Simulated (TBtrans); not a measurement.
# What passes: CO in line between two Ir chains

The transmission of CO in line between two Ir chains, at zero bias (LDA in SIESTA and TBtrans, DZP basis). The grey steps count the channels that the perfect lead has open at each energy, the most that could pass. Where they leave the plot they lie above its upper end. Spin–orbit coupling is left out. Both spins are treated alike.

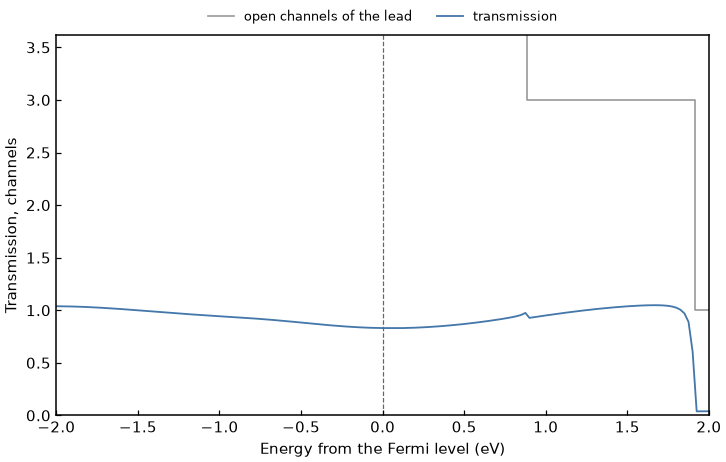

At the Fermi level the lead offers six channels for each spin, of which 0.831 gets through. That makes a conductance of 0.831 G₀ (G₀ = 2e²/h). The leads are straight, evenly spaced chains, which a free chain of such atoms needn't be.

Values given without a source come from calculations.

Cost of the run (TBtrans, transmission, LDA, Ir12CO, 14 atoms, k-mesh 1×1×2, basis DZP, transverse mesh 1×1): 2.5 s of wall time on 4 MPI ranks of Arm Neoverse V2, shared host. The earlier runs whose files it reads are not counted.
